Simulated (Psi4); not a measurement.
## SiH3: geometry relaxation (part 1 of 3)

The run: geometry relaxation of SiH3, multiplicity 2, SMILES [SiH3]. Method and program: PBE/def2-SVP, UKS, dispersion D3(BJ) (Psi4 1.11).

The geometry comes from this level: PBE0-D4/def2-TZVP.

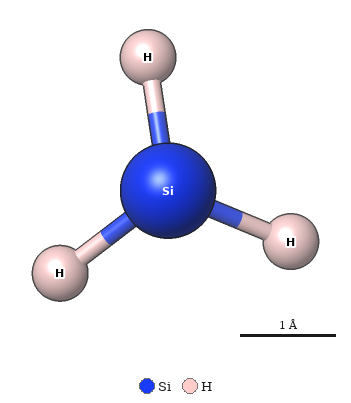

*The starting structure (ball-and-stick view, seen on its broad side).*

Bond lengths as drawn: H–Si 1.49 Å.

Key numbers:

```csv
quantity,value
outcome,converged
total energy,−290.974634 hartree
dispersion energy,−0.001408 hartree
basis functions,33
⟨S²⟩,0.752
dipole moment,0.00 D
hardware,"1 thread of AMD EPYC (Zen 3), 64 GiB of memory available, shared host"
wall time,13 s
peak memory,0.31 GiB
```

The input (job.in):
```
memory 1.6 GB

molecule {
  0 2
  Si     0.293780    -0.026900    -0.164030
  H      0.559150     0.665300     1.123900
  H     -0.224040    -1.401650     0.060130
  H     -0.628890     0.763250    -1.019990
}

set {
  basis def2-SVP
  reference uks
  geom_maxiter 60
}

opt('pbe-d3bj')
```

Command:
```bash
psi4 -n 1 job.in job.out
```

Log:
```
Psi4 1.11 release

gradient() will perform analytic gradient computation.

   => Loading Basis Set <=

    Name: DEF2-SVP
    Role: ORBITAL
    Keyword: BASIS

   => PBE-D3(BJ): Empirical Dispersion <=

        s6 =       1.000000
        s8 =       0.787500
        a1 =       0.428900
        a2 =       4.440700

         ---------------------------------------------------------
                                   SCF
                              UKS Reference
                        1 Threads,   1525 MiB Core
         ---------------------------------------------------------

  ==> Geometry <==

    Molecular point group: c1
    Full point group: C1

    Geometry (in Angstrom), charge = 0, multiplicity = 2:

       Center              X                  Y                   Z               Mass
    ------------   -----------------  -----------------  -----------------  -----------------
         SI           0.038203226073    -0.003498082856    -0.021330828105    27.976926534650
         H            0.303573226073     0.688701917144     1.266599171895     1.007825032230
         H           -0.479616773927    -1.378248082856     0.202829171895     1.007825032230
         H           -0.884466773927     0.786651917144    -0.877290828105     1.007825032230

  Running in c1 symmetry.

  Rotational constants: A =      4.70245  B =      4.70238  C =      2.77977 [cm^-1]
  Rotational constants: A = 140975.81792  B = 140973.94612  C =  83335.43846 [MHz]
  Nuclear repulsion =   15.603296005737015

  Charge       = 0
  Multiplicity = 2
  Electrons    = 17
  Nalpha       = 9
  Nbeta        = 8

  ==> Algorithm <==

  SCF Algorithm Type is DF.
  DIIS enabled.
  MOM disabled.
  Fractional occupation disabled.
  Guess Type is SAD.
  Energy threshold   = 1.00e-08
  Density threshold  = 1.00e-08
  Integral threshold = 1.00e-12

  ==> Primary Basis <==

  Basis Set: DEF2-SVP
    Blend: DEF2-SVP
    Number of shells: 17
    Number of basis functions: 33
    Number of Cartesian functions: 34
    Spherical Harmonics?: true
    Max angular momentum: 2

  ==> DFT Potential <==

   => LibXC <=

    Version 7.1.2

   => Composite Functional: PBE-D3BJ2B <=

    PBE GGA Exchange-Correlation Functional

    Deriv               =              1
    GGA                 =           TRUE
    Meta                =          FALSE

    Exchange Hybrid     =          FALSE
    MP2 Hybrid          =          FALSE

   => Exchange Functionals <=

    1.0000     XC_GGA_X_PBE

   => Correlation Functionals <=

    1.0000     XC_GGA_C_PBE

   => LibXC Density Thresholds  <==

    XC_GGA_C_PBE:  1.00E-12
    XC_GGA_X_PBE:  1.00E-15

   => Molecular Quadrature <=

    Radial Scheme          =       TREUTLER
    Pruning Scheme         =           NONE
    Nuclear Scheme         =       TREUTLER

    Blocking Scheme        =         OCTREE
    BS radius alpha        =              1
    Pruning alpha          =              1
    Radial Points          =             75
    Spherical Points       =            302
    Total Points           =          87320
    Total Blocks           =            707
    Max Points             =            256
    Max Functions          =             33
    Weights Tolerance      =       1.00E-15

   => Loading Basis Set <=

    Name: (DEF2-SVP AUX)
    Role: JKFIT
    Keyword: DF_BASIS_SCF

  ==> Integral Setup <==

  DFHelper Memory: AOs need 0.002 GiB; user supplied 1.038 GiB.
  SCF_SUBTYPE=INCORE selected. In-core MEM_DF algorithm will be used.
  Using in-core AOs.

  ==> MemDFJK: Density-Fitted J/K Matrices <==

    J tasked:                   Yes
    K tasked:                    No
    wK tasked:                   No
    Memory [MiB]:              1062
    Algorithm:                 Core
    Schwarz Cutoff:           1E-12
    Mask sparsity (%):       0.0000
    Fitting Condition:        1E-10

   => Auxiliary Basis Set <=

  Basis Set: (DEF2-SVP AUX)
    Blend: DEF2-UNIVERSAL-JKFIT
    Number of shells: 56
    Number of basis functions: 182
    Number of Cartesian functions: 215
    Spherical Harmonics?: true
    Max angular momentum: 4

  Cached 100.0% of DFT collocation blocks in 0.080 [GiB].

  Minimum eigenvalue in the overlap matrix is 2.1495508813E-02.
  Reciprocal condition number of the overlap matrix is 5.6137421923E-03.
    Using symmetric orthogonalization.

  ==> Pre-Iterations <==

  SCF Guess: Superposition of Atomic Densities via on-the-fly atomic UHF (no occupation information).

   -------------------------
    Irrep   Nso     Nmo
   -------------------------
     A         33      33
   -------------------------
    Total      33      33
   -------------------------

  ==> Iterations <==

                           Total Energy        Delta E     RMS |[F,P]|

   @DF-UKS iter SAD:  -290.67638952955366   -2.90676e+02   0.00000e+00
   @DF-UKS iter   1:  -290.93576314292000   -2.59374e-01   6.11921e-03 ADIIS/DIIS
   @DF-UKS iter   2:  -290.96001432738308   -2.42512e-02   3.97199e-03 ADIIS/DIIS
   @DF-UKS iter   3:  -290.97406756303099   -1.40532e-02   4.99084e-04 ADIIS/DIIS
   @DF-UKS iter   4:  -290.97428662123258   -2.19058e-04   7.63096e-05 DIIS
   @DF-UKS iter   5:  -290.97429209205308   -5.47082e-06   2.31929e-05 DIIS
   @DF-UKS iter   6:  -290.97429275333371   -6.61281e-07   2.36969e-06 DIIS
   @DF-UKS iter   7:  -290.97429276512145   -1.17877e-08   2.73770e-07 DIIS
   @DF-UKS iter   8:  -290.97429276528112   -1.59673e-10   2.79333e-08 DIIS
   @DF-UKS iter   9:  -290.97429276528203   -9.09495e-13   2.98222e-09 DIIS
  Energy and wave function converged.

  ==> Post-Iterations <==

   Electrons on quadrature grid:
      Nalpha   =    8.9999987103 ; deviation = -1.290e-06
      Nbeta    =    7.9999994082 ; deviation = -5.918e-07
      Ntotal   =   16.9999981184 ; deviation = -1.882e-06

   @Spin Contamination Metric:   2.310490662E-03
   @S^2 Expected:                7.500000000E-01
   @S^2 Observed:                7.523104907E-01
   @S   Expected:                5.000000000E-01
   @S   Observed:                5.000000000E-01

    Orbital Energies [Eh]
    ---------------------

    Alpha Occupied:

       1A    -65.407032     2A     -5.065089     3A     -3.482926
       4A     -3.477814     5A     -3.477814     6A     -0.487243
       7A     -0.319379     8A     -0.319378     9A     -0.193430

    Alpha Virtual:

      10A      0.018461    11A      0.018463    12A      0.033812
      13A      0.139949    14A      0.277438    15A      0.277439
      16A      0.334870    17A      0.364212    18A      0.364213
      19A      0.476833    20A      0.476835    21A      0.477704
      22A      0.580054    23A      0.825642    24A      0.825645
      25A      1.300235    26A      1.412964    27A      1.412968
      28A      1.536618    29A      1.646951    30A      1.646953
      31A      1.885394    32A      2.106925    33A      2.106926

    Beta Occupied:

       1A    -65.404260     2A     -5.061489     3A     -3.475321
       4A     -3.475321     5A     -3.474840     6A     -0.469231
       7A     -0.312881     8A     -0.312880

    Beta Virtual:

       9A     -0.124781    10A      0.038264    11A      0.038267
      12A      0.049544    13A      0.162066    14A      0.282089
      15A      0.282089    16A      0.383208    17A      0.399563
      18A      0.399564    19A      0.496642    20A      0.496644
      21A      0.510404    22A      0.608014    23A      0.839579
      24A      0.839581    25A      1.301996    26A      1.421955
      27A      1.421959    28A      1.545065    29A      1.653635
      30A      1.653638    31A      1.891411    32A      2.115816
      33A      2.115818

    Final Occupation by Irrep:
              A
    DOCC [     8 ]
    SOCC [     1 ]
    NA   [     9 ]
    NB   [     8 ]

  @DF-UKS Final Energy:  -290.97429276528203

   => Energetics <=

    Nuclear Repulsion Energy =             15.6032960057370147
    One-Electron Energy =                -433.4834492043539740
    Two-Electron Energy =                 148.7008921214912220
    DFT Exchange-Correlation Energy =     -21.7936224610039702
    Empirical Dispersion Energy =          -0.0014092271523466
    VV10 Nonlocal Energy =                  0.0000000000000000
    Total Energy =                       -290.9742927652820299

  UHF NO Occupations:
  HONO-2 :    7  A 1.9997595
  HONO-1 :    8  A 1.9993262
  HONO-0 :    9  A 1.0000000
  LUNO+0 :   10  A 0.0006738
  LUNO+1 :   11  A 0.0002405
  LUNO+2 :   12  A 0.0002405
  LUNO+3 :   13  A 0.0000005

Computation Completed

Properties will be evaluated at   0.000000,   0.000000,   0.000000 [a0]

Properties computed using the SCF density matrix

 Multipole Moments:

 ------------------------------------------------------------------------------------
     Multipole            Electronic (a.u.)      Nuclear  (a.u.)        Total (a.u.)
 ------------------------------------------------------------------------------------

 L = 1.  Multiply by 2.5417464519 to convert [e a0] to [Debye]
 Dipole X            :          0.9928492           -0.9933632           -0.0005140
 Dipole Y            :         -0.0909133            0.0909574            0.0000441
 Dipole Z            :         -0.5543675            0.5546458            0.0002783
 Magnitude           :                                                    0.0005862

 ------------------------------------------------------------------------------------

	total time  =          4 seconds =       0.07 minutes

         ------------------------------------------------------------
                                   SCF GRAD
         ------------------------------------------------------------

  ==> Geometry <==

    Molecular point group: c1
    Full point group: C1

    Geometry (in Angstrom), charge = 0, multiplicity = 2:

       Center              X                  Y                   Z               Mass
    ------------   -----------------  -----------------  -----------------  -----------------
         SI           0.038203226073    -0.003498082856    -0.021330828105    27.976926534650
         H            0.303573226073     0.688701917144     1.266599171895     1.007825032230
         H           -0.479616773927    -1.378248082856     0.202829171895     1.007825032230
         H           -0.884466773927     0.786651917144    -0.877290828105     1.007825032230

  Nuclear repulsion =   15.603296005737015

  ==> Basis Set <==

  Basis Set: DEF2-SVP
    Blend: DEF2-SVP
    Number of shells: 17
    Number of basis functions: 33
    Number of Cartesian functions: 34
    Spherical Harmonics?: true
    Max angular momentum: 2

  ==> DFJKGrad: Density-Fitted SCF Gradients <==

    Gradient:                    1
    J tasked:                  Yes
    K tasked:                   No
    wK tasked:                  No
    Integrals threads:           1
    Memory [MiB]:             1144
    Schwarz Cutoff:          1E-12
    Fitting Condition:       1E-10

   => Auxiliary Basis Set <=

  Basis Set: (DEF2-SVP AUX)
    Blend: DEF2-UNIVERSAL-JKFIT
    Number of shells: 56
    Number of basis functions: 182
    Number of Cartesian functions: 215
    Spherical Harmonics?: true
    Max angular momentum: 4

   => Molecular Quadrature <=

    Radial Scheme          =       TREUTLER
    Pruning Scheme         =           NONE
    Nuclear Scheme         =       TREUTLER

    Blocking Scheme        =         OCTREE
    BS radius alpha        =              1
    Pruning alpha          =              1
    Radial Points          =             75
    Spherical Points       =            302
    Total Points           =          87320
    Total Blocks           =            707
    Max Points             =            256
    Max Functions          =             33
    Weights Tolerance      =       1.00E-15

  -Total Gradient:
     Atom            X                  Y                   Z
    ------   -----------------  -----------------  -----------------
       1       -0.004443781533     0.000406462441     0.002480042775
       2       -0.001402921825    -0.003016335854    -0.005518524079
       3        0.002036261650     0.006054677141    -0.000849716849
       4        0.003810353694    -0.003446429903     0.003891353306

	total time  =          1 seconds =       0.02 minutes

    			-----------------------------------------

    			 OPTKING 3.0: for geometry optimizations

    			        with contributions from

    			-----------------------------------------

	                            ===> Fragment 1 <==

	 Z (Atomic Numbers)          Masses                          Geom
	      14.000000            27.976927          0.07219363 -0.00661042 -0.04030942
	       1.000000             1.007825          0.57367026  1.30145801  2.39352555
	       1.000000             1.007825         -0.90634435 -2.60451141  0.38329159
	       1.000000             1.007825         -1.67139997  1.48655668 -1.65783940

	 - Coordinate -           - BOHR/RAD -       - ANG/DEG -
	 R(1,2)           =         2.808216           1.486044
	 R(1,3)           =         2.808214           1.486043
	 R(1,4)           =         2.808215           1.486043
	 B(2,1,3)         =         1.941646         111.248127
	 B(2,1,4)         =         1.941651         111.248403
	 B(3,1,4)         =         1.941666         111.249255
	 O(2,1,3,4)       =        -0.873857         -50.068316
	 O(3,1,2,4)       =         0.873850          50.067920
	 O(4,1,2,3)       =        -0.873848         -50.067792
```
